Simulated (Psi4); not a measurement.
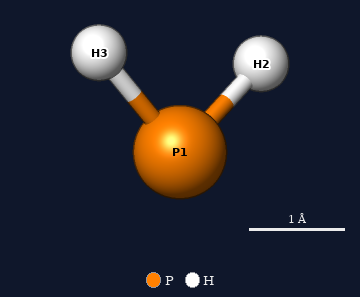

**Figure 1.** The structure (ball-and-stick view, seen at a tilt; atoms are numbered from 1 in the order of the input).

Run report: PH₂, energy and gradient calculation

PH₂, multiplicity 2, SMILES [PH2], computed with BHLYP/cc-pVTZ, UKS (Psi4 1.11).

The geometry comes from this level: PBE0-D4/def2-TZVP.

### What the program printed
```
Psi4 1.11 release

gradient() will perform analytic gradient computation.

   => Loading Basis Set <=

    Name: CC-PVTZ
    Role: ORBITAL
    Keyword: BASIS

         ---------------------------------------------------------
                                   SCF
                              UKS Reference
                        1 Threads,   2098 MiB Core
         ---------------------------------------------------------

  ==> Geometry <==

    Molecular point group: c1
    Full point group: Cs

    Geometry (in Angstrom), charge = 0, multiplicity = 2:

       Center              X                  Y                   Z               Mass
    ------------   -----------------  -----------------  -----------------  -----------------
         P            0.053614617855    -0.028479080035     0.000000000000    30.973761998420
         H           -0.345407113057     1.338397767951    -0.000000000000     1.007825032230
         H           -1.302345582071    -0.463142422308    -0.000000000000     1.007825032230

  Running in c1 symmetry.

  Rotational constants: A =      9.02270  B =      8.03923  C =      4.25131 [cm^-1]
  Rotational constants: A = 270493.81723  B = 241010.12787  C = 127451.11763 [MHz]
  Nuclear repulsion =   11.408385682516982

  Charge       = 0
  Multiplicity = 2
  Electrons    = 17
  Nalpha       = 9
  Nbeta        = 8

  ==> Algorithm <==

  SCF Algorithm Type is PK.
  DIIS enabled.
  MOM disabled.
  Fractional occupation disabled.
  Guess Type is SAD.
  Energy threshold   = 1.00e-09
  Density threshold  = 1.00e-08
  Integral threshold = 1.00e-12

  ==> Primary Basis <==

  Basis Set: CC-PVTZ
    Blend: CC-PVTZ
    Number of shells: 24
    Number of basis functions: 62
    Number of Cartesian functions: 69
    Spherical Harmonics?: true
    Max angular momentum: 3

  ==> DFT Potential <==

   => LibXC <=

    Version 7.1.2

   => Composite Functional: BHANDHLYP <=

    BHandHLYP Hyb-GGA Exchange-Correlation Functional

    Defined through Gaussian implementation.

    Deriv               =              1
    GGA                 =           TRUE
    Meta                =          FALSE

    Exchange Hybrid     =           TRUE
    MP2 Hybrid          =          FALSE

   => Exchange Functionals <=

    0.5000         Becke 88

   => Exact (HF) Exchange <=

    0.5000               HF

   => Correlation Functionals <=

    1.0000   Lee, Yang & Parr

   => LibXC Density Thresholds  <==

    XC_HYB_GGA_XC_BHANDHLYP:  1.00E-15

   => Molecular Quadrature <=

    Radial Scheme          =       TREUTLER
    Pruning Scheme         =           NONE
    Nuclear Scheme         =       TREUTLER

    Blocking Scheme        =         OCTREE
    BS radius alpha        =              1
    Pruning alpha          =              1
    Radial Points          =             99
    Spherical Points       =            590
    Total Points           =         167702
    Total Blocks           =           1292
    Max Points             =            256
    Max Functions          =             62
    Weights Tolerance      =       1.00E-15

  ==> Integral Setup <==

  Using in-core PK algorithm.
   Calculation information:
      Number of atoms:                   3
      Number of AO shells:              24
      Number of primitives:             76
      Number of atomic orbitals:        69
      Number of basis functions:        62

      Integral cutoff                 1.00e-12
      Number of threads:                 1

  Performing in-core PK
  Using 3816162 doubles for integral storage.
  We computed 45150 shell quartets total.
  Whereas there are 45150 unique shell quartets.

  ==> DiskJK: Disk-Based J/K Matrices <==

    J tasked:                  Yes
    K tasked:                  Yes
    wK tasked:                  No
    Memory [MiB]:             1273
    Schwarz Cutoff:          1E-12

  Cached 100.0% of DFT collocation blocks in 0.293 [GiB].

  Minimum eigenvalue in the overlap matrix is 3.5382712849E-03.
  Reciprocal condition number of the overlap matrix is 7.7098276796E-04.
    Using symmetric orthogonalization.

  ==> Pre-Iterations <==

  SCF Guess: Superposition of Atomic Densities via on-the-fly atomic UHF (no occupation information).

   -------------------------
    Irrep   Nso     Nmo
   -------------------------
     A         62      62
   -------------------------
    Total      62      62
   -------------------------

  ==> Iterations <==

                        Total Energy        Delta E     RMS |[F,P]|

   @UKS iter SAD:  -342.13173237665455   -3.42132e+02   0.00000e+00
   @UKS iter   1:  -342.49706940742078   -3.65337e-01   3.42335e-03 ADIIS/DIIS
   @UKS iter   2:  -342.51302995801996   -1.59606e-02   1.63846e-03 ADIIS/DIIS
   @UKS iter   3:  -342.51732365179515   -4.29369e-03   1.54719e-04 ADIIS/DIIS
   @UKS iter   4:  -342.51745202466100   -1.28373e-04   4.73511e-05 DIIS
   @UKS iter   5:  -342.51746217266469   -1.01480e-05   1.19768e-05 DIIS
   @UKS iter   6:  -342.51746303478222   -8.62118e-07   2.27498e-06 DIIS
   @UKS iter   7:  -342.51746307127610   -3.64939e-08   4.81359e-07 DIIS
   @UKS iter   8:  -342.51746307285322   -1.57712e-09   1.07526e-07 DIIS
   @UKS iter   9:  -342.51746307293695   -8.37304e-11   2.51239e-08 DIIS
   @UKS iter  10:  -342.51746307294223   -5.28644e-12   9.18849e-09 DIIS
  Energy and wave function converged.

  ==> Post-Iterations <==

   Electrons on quadrature grid:
      Nalpha   =    9.0000000495 ; deviation = 4.952e-08
      Nbeta    =    8.0000000511 ; deviation = 5.110e-08
      Ntotal   =   17.0000001006 ; deviation = 1.006e-07

   @Spin Contamination Metric:   7.156703856E-03
   @S^2 Expected:                7.500000000E-01
   @S^2 Observed:                7.571567039E-01
   @S   Expected:                5.000000000E-01
   @S   Observed:                5.000000000E-01

    Orbital Energies [Eh]
    ---------------------

    Alpha Occupied:

       1A    -78.200818     2A     -6.926663     3A     -4.994923
       4A     -4.985439     5A     -4.982999     6A     -0.725978
       7A     -0.445121     8A     -0.362961     9A     -0.300305

    Alpha Virtual:

      10A      0.064014    11A      0.068850    12A      0.223046
      13A      0.226560    14A      0.306167    15A      0.307477
      16A      0.309258    17A      0.312966    18A      0.321677
      19A      0.399629    20A      0.462903    21A      0.570499
      22A      0.651110    23A      0.842278    24A      0.882496
      25A      0.911087    26A      0.958527    27A      1.115214
      28A      1.188349    29A      1.318698    30A      1.326097
      31A      1.326285    32A      1.401073    33A      1.474582
      34A      1.533417    35A      1.602821    36A      1.606846
      37A      1.614252    38A      1.695377    39A      1.765674
      40A      1.795591    41A      2.012396    42A      2.161225
      43A      2.460843    44A      2.582299    45A      2.729686
      46A      3.281557    47A      3.337517    48A      3.338980
      49A      3.465349    50A      3.610623    51A      3.649863
      52A      3.676440    53A      3.696592    54A      3.801459
      55A      4.024768    56A      4.046028    57A      4.064966
      58A      4.205320    59A      4.247220    60A      4.276148
      61A      4.809963    62A      5.375825

    Beta Occupied:

       1A    -78.195450     2A     -6.920993     3A     -4.982260
       4A     -4.980331     5A     -4.973526     6A     -0.685407
       7A     -0.439941     8A     -0.347077

    Beta Virtual:

       9A     -0.075573    10A      0.067355    11A      0.077353
      12A      0.222815    13A      0.255623    14A      0.310455
      15A      0.333382    16A      0.346644    17A      0.348192
      18A      0.352862    19A      0.402015    20A      0.472010
      21A      0.587500    22A      0.654810    23A      0.851452
      24A      0.884467    25A      0.925851    26A      0.963127
      27A      1.120124    28A      1.209724    29A      1.330020
      30A      1.345641    31A      1.352716    32A      1.424192
      33A      1.492691    34A      1.558325    35A      1.607265
      36A      1.625340    37A      1.649259    38A      1.715327
      39A      1.769862    40A      1.796770    41A      2.046782
      42A      2.164352    43A      2.464119    44A      2.581339
      45A      2.728607    46A      3.281641    47A      3.337207
      48A      3.340240    49A      3.466559    50A      3.614439
      51A      3.647792    52A      3.678902    53A      3.699310
      54A      3.798813    55A      4.026384    56A      4.043468
      57A      4.066222    58A      4.205877    59A      4.246498
      60A      4.275845    61A      4.809129    62A      5.379229

    Final Occupation by Irrep:
              A
    DOCC [     8 ]
    SOCC [     1 ]
    NA   [     9 ]
    NB   [     8 ]

  @UKS Final Energy:  -342.51746307294223

   => Energetics <=

    Nuclear Repulsion Energy =             11.4083856825169825
    One-Electron Energy =                -495.6146743517732034
    Two-Electron Energy =                 153.9750682224761817
    DFT Exchange-Correlation Energy =     -12.2862426261622133
    Empirical Dispersion Energy =           0.0000000000000000
    VV10 Nonlocal Energy =                  0.0000000000000000
    Total Energy =                       -342.5174630729422347

  UHF NO Occupations:
  HONO-2 :    7  A 1.9997335
  HONO-1 :    8  A 1.9968249
  HONO-0 :    9  A 1.0000000
  LUNO+0 :   10  A 0.0031751
  LUNO+1 :   11  A 0.0002665
  LUNO+2 :   12  A 0.0001401
  LUNO+3 :   13  A 0.0000014

Computation Completed

Properties will be evaluated at   0.000000,   0.000000,   0.000000 [a0]

Properties computed using the SCF density matrix

 Multipole Moments:

 ------------------------------------------------------------------------------------
     Multipole            Electronic (a.u.)      Nuclear  (a.u.)        Total (a.u.)
 ------------------------------------------------------------------------------------

 L = 1.  Multiply by 2.5417464519 to convert [e a0] to [Debye]
 Dipole X            :          1.3865775           -1.5940472           -0.2074697
 Dipole Y            :         -0.7365259            0.8467280            0.1102021
 Dipole Z            :         -0.0000000           -0.0000000           -0.0000000
 Magnitude           :                                                    0.2349216

 ------------------------------------------------------------------------------------

	total time  =          4 seconds =       0.07 minutes

         ------------------------------------------------------------
                                   SCF GRAD
         ------------------------------------------------------------

  ==> Geometry <==

    Molecular point group: c1
    Full point group: Cs

    Geometry (in Angstrom), charge = 0, multiplicity = 2:

       Center              X                  Y                   Z               Mass
    ------------   -----------------  -----------------  -----------------  -----------------
         P            0.053614617855    -0.028479080035     0.000000000000    30.973761998420
         H           -0.345407113057     1.338397767951    -0.000000000000     1.007825032230
         H           -1.302345582071    -0.463142422308    -0.000000000000     1.007825032230

  Nuclear repulsion =   11.408385682516982

  ==> Basis Set <==

  Basis Set: CC-PVTZ
    Blend: CC-PVTZ
    Number of shells: 24
    Number of basis functions: 62
    Number of Cartesian functions: 69
    Spherical Harmonics?: true
    Max angular momentum: 3

  ==> DirectJKGrad: Integral-Direct SCF Gradients <==

    Gradient:                    1
    J tasked:                  Yes
    K tasked:                  Yes
    wK tasked:                  No
    Integrals threads:           1
    Schwarz Cutoff:          1E-12

  ==> DFT Potential <==

   => LibXC <=

    Version 7.1.2

   => Composite Functional: BHANDHLYP <=

    BHandHLYP Hyb-GGA Exchange-Correlation Functional

    Defined through Gaussian implementation.

    Deriv               =              1
    GGA                 =           TRUE
    Meta                =          FALSE

    Exchange Hybrid     =           TRUE
    MP2 Hybrid          =          FALSE

   => Exchange Functionals <=

    0.5000         Becke 88

   => Exact (HF) Exchange <=

    0.5000               HF

   => Correlation Functionals <=

    1.0000   Lee, Yang & Parr

   => LibXC Density Thresholds  <==

    XC_HYB_GGA_XC_BHANDHLYP:  1.00E-15

   => Molecular Quadrature <=

    Radial Scheme          =       TREUTLER
    Pruning Scheme         =           NONE
    Nuclear Scheme         =       TREUTLER

    Blocking Scheme        =         OCTREE
    BS radius alpha        =              1
    Pruning alpha          =              1
    Radial Points          =             99
    Spherical Points       =            590
    Total Points           =         167702
    Total Blocks           =           1292
    Max Points             =            256
    Max Functions          =             62
    Weights Tolerance      =       1.00E-15

  -Total Gradient:
     Atom            X                  Y                   Z
    ------   -----------------  -----------------  -----------------
       1        0.006157538773    -0.003271944724     0.000000000000
       2       -0.002056937538     0.003560620449     0.000000000000
       3       -0.004100486143    -0.000288736838    -0.000000000000

	total time  =          2 seconds =       0.03 minutes

Properties will be evaluated at   0.000000,   0.000000,   0.000000 [a0]

Properties computed using the BHHLYP density matrix

 Multipole Moments:

 ------------------------------------------------------------------------------------
     Multipole            Electronic (a.u.)      Nuclear  (a.u.)        Total (a.u.)
 ------------------------------------------------------------------------------------

 L = 1.  Multiply by 2.5417464519 to convert [e a0] to [Debye]
 Dipole X            :          1.3865775           -1.5940472           -0.2074697
 Dipole Y            :         -0.7365259            0.8467280            0.1102021
 Dipole Z            :         -0.0000000           -0.0000000           -0.0000000
 Magnitude           :                                                    0.2349216

 L = 2.  Multiply by 1.3450342976 to convert [e a0^2] to [Debye ang]
 Quadrupole XX       :        -17.8805233            6.6369240          -11.2435994
 Quadrupole XY       :          0.0115992            0.4212998            0.4328989
 Quadrupole XZ       :          0.0000000            0.0000000            0.0000000
 Quadrupole YY       :        -17.8648908            7.2063208          -10.6585700
 Quadrupole YZ       :         -0.0000000           -0.0000000           -0.0000000
 Quadrupole ZZ       :        -11.1735397            0.0000000          -11.1735397
 Traceless XX        :         -2.2408721            2.0225090           -0.2183630
 Traceless YY        :         -2.2252395            2.5919059            0.3666664
 Traceless ZZ        :          4.4661116           -4.6144149           -0.1483034

 ------------------------------------------------------------------------------------

  Wiberg Bond Indices using Orthogonal Lowdin Orbitals:

  Total Bond Index:
  Irrep: 1 Size: 3 x 3

                 1                   2                   3

    1     0.00000000000000     1.19377747769090     1.19378001522638
    2     1.19377747769090     0.00000000000000     0.07043481047102
    3     1.19378001522638     0.07043481047102     0.00000000000000

  Alpha Contribution:
  Irrep: 1 Size: 3 x 3

                 1                   2                   3

    1     0.00000000000000     0.62781109679965     0.62781271371350
    2     0.62781109679965     0.00000000000000     0.03636655546043
    3     0.62781271371350     0.03636655546043     0.00000000000000

  Beta Contribution:
  Irrep: 1 Size: 3 x 3

                 1                   2                   3

    1     0.00000000000000     0.56596638089124     0.56596730151289
    2     0.56596638089124     0.00000000000000     0.03406825501058
    3     0.56596730151289     0.03406825501058     0.00000000000000

  Atomic Valences:

 #  #
 Irrep: 1
      1:    2.387557492917279
      2:    1.264212288161910
      3:    1.264214825697399

  Variable Map:
  ----------------------------------------------------------------------------
  "CURRENT ENERGY"              =>    -342.517463072942
  "CURRENT REFERENCE ENERGY"    =>    -342.517463072942
  "DD SOLVATION ENERGY"         =>       0.000000000000
  "DFT FUNCTIONAL TOTAL ENERGY" =>    -342.517463072942
  "DFT TOTAL ENERGY"            =>    -342.517463072942
  "DFT VV10 ENERGY"             =>       0.000000000000
  "DFT XC ENERGY"               =>     -12.286242626162
  "GRID ELECTRONS ALPHA"        =>       9.000000049516
  "GRID ELECTRONS BETA"         =>       8.000000051104
  "GRID ELECTRONS TOTAL"        =>      17.000000100621
  "NUCLEAR REPULSION ENERGY"    =>      11.408385682517
  "ONE-ELECTRON ENERGY"         =>    -495.614674351773
  "PCM POLARIZATION ENERGY"     =>       0.000000000000
  "PE ENERGY"                   =>       0.000000000000
  "SCF ITERATION ENERGY"        =>    -342.517463072942
  "SCF ITERATIONS"              =>      10.000000000000
  "SCF TOTAL ENERGY"            =>    -342.517463072942
  "TWO-ELECTRON ENERGY"         =>     153.975068222476
  "XC GRID RADIAL POINTS"       =>      99.000000000000
  "XC GRID SPHERICAL POINTS"    =>     590.000000000000
  "XC GRID TOTAL POINTS"        =>  167702.000000000000

  Array Variable Map:
  ----------------------------------------------------------------------------
  "BHHLYP DIPOLE"               =>      -0.207469694140 ... -0.000000000000 1 by 3
  "BHHLYP QUADRUPOLE"           =>     -11.243599368743 ... -11.173539728805 1 by 6
  "CURRENT DIPOLE"              =>      -0.207469694140 ... -0.000000000000 1 by 3
  "CURRENT GRADIENT"            =>       0.006157538773 ... -0.000000000000 3 by 3
  "DFT TOTAL GRADIENT"          =>       0.006157538773 ... -0.000000000000 3 by 3
  "SCF DIPOLE"                  =>      -0.207469694140 ... -0.000000000000 1 by 3
  "SCF TOTAL ENERGIES"          =>    -342.131732376655 ... -342.517463072942 1 by 11
  "SCF TOTAL GRADIENT"          =>       0.006157538773 ... -0.000000000000 3 by 3

    Psi4 run time: 0:00:06.04
```

This output came from the following input.

### The input (input.dat)
```
memory 2200 MB

molecule system {
  0 2
  P      0.525730    -0.309370     0.258210
  H      0.114640     1.051490     0.176750
  H     -0.640370    -0.742120    -0.434970
  symmetry c1
}

set {
  basis cc-pVTZ
  reference uks
  puream true
  e_convergence 1e-09
  d_convergence 1e-08
  scf_type pk
  dft_radial_points 99
  dft_spherical_points 590
  maxiter 100
}

e_tot, wfn = gradient('bhhlyp', return_wfn=True)
oeprop(wfn, 'QUADRUPOLE', 'WIBERG_LOWDIN_INDICES', 'DIPOLE', title='BHHLYP')
print_variables()
```

Command:
```bash
psi4 input.dat output.dat -n 1
```

### Results in brief

| quantity | value |
| --- | --- |
| outcome | converged |
| total energy | −342.517463 hartree |
| basis functions | 62 |
| largest force | 0.359 eV/Å |
| ⟨S²⟩ | 0.757 |
| dipole moment | 0.60 D |
| hardware | 1 thread of AMD EPYC (Zen 5), 32 GiB of memory available, shared host |
| wall time | 6.9 s |
| peak memory | 0.73 GiB |
